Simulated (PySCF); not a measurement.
# C4H12OP2Si: what the fields show

Input

```
{"job": {"kind": "nmr", "xc": "PBE0", "basis": "pcSseg-1"}, "charge": 0, "multiplicity": 1}
C     -2.590667    -1.024890    -0.517880
P     -1.014854    -0.300771    -1.148865
C     -1.482051     1.487578    -1.062238
P     -0.068486    -0.268123     0.833027
O     -0.908874     0.065207     2.003924
C      1.332750    -1.407214     0.972341
C      1.709034     0.093148     0.800016
Si     2.641662     0.584910    -0.755350
H     -2.868655    -0.558428     0.427546
H     -2.462219    -2.096353    -0.368059
H     -3.376035    -0.869200    -1.256973
H     -0.594750     2.099040    -1.222297
H     -2.205456     1.710293    -1.846057
H     -1.913598     1.719331    -0.088357
H      1.527666    -1.843756     1.943924
H      1.593500    -2.055258     0.147818
H      2.040216     0.560449     1.722569
H      2.013923    -0.037541    -1.922296
H      2.603226     2.044269    -0.875814
H      4.018520     0.107986    -0.609408
```

Command:

```sh
OMP_NUM_THREADS=1 python probes_run.py task.json out
```

Geometry: GFN2-xTB.

All numbers below come from PBE0/pcSseg-1, SCF density, gas phase, non-relativistic (PySCF 2.14.0).

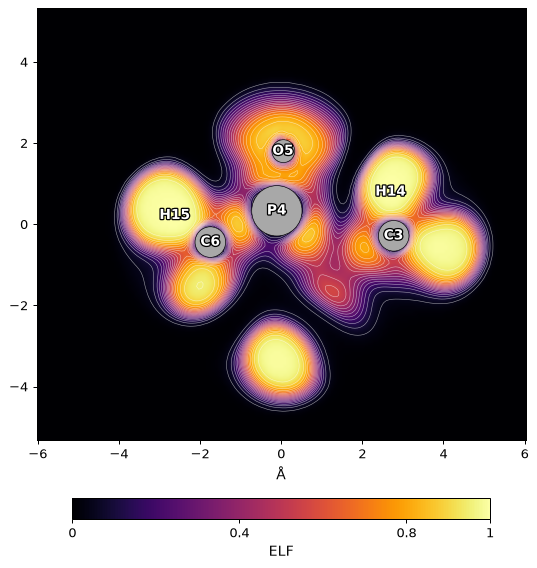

Figure 1. ELF on the plane of atoms P4, C6 and H15. Grey discs cover the atomic cores.

Interpret the plot.

Answer.
- The plane passes through C, P, O and H nuclei.
- P–O (1.48 Å): the ELF peaks at about 0.80 between the atoms, as expected for a short, strongly polar bond.
- C–P (1.81 Å): the ELF peaks at about 0.85 between the atoms; localised, covalent bonding.
- C–H (1.09 Å): the ELF climbs to about 1 towards the hydrogen, as it does in any bond to H; a covalent bond by its length.
- The ELF also peaks beside O5, away from the bonds: lone-pair regions.

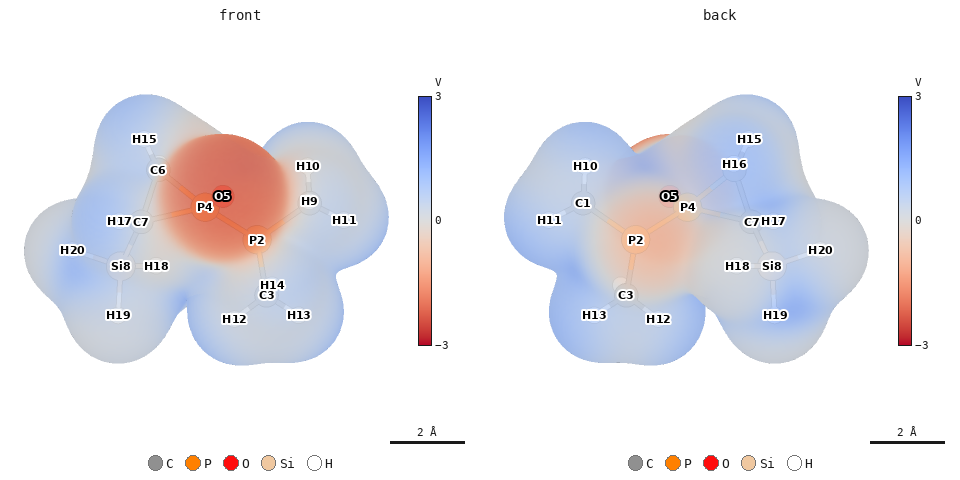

Figure 2. The electrostatic potential painted on the density surface at 0.002 e/bohr³, seen from the front and from behind; red is negative and blue positive.

Where is the surface potential most negative and most positive?

Answer. The most negative region (about −2.1 V) lies over O5, the most positive (about +1.2 V) over P2 and Si8. O5 is a likely acceptor of a hydrogen bond.

How polar is the molecule by this calculation?

Answer. Its dipole moment is 2.38 D.

Run time: the PBE0/pcSseg-1 NMR shielding run behind this (20 atoms in its input) took 56 s (wall time) on one thread of Arm Neoverse V2, with a peak memory of 0.95 GiB. The host was shared with other jobs, which can slow a run.
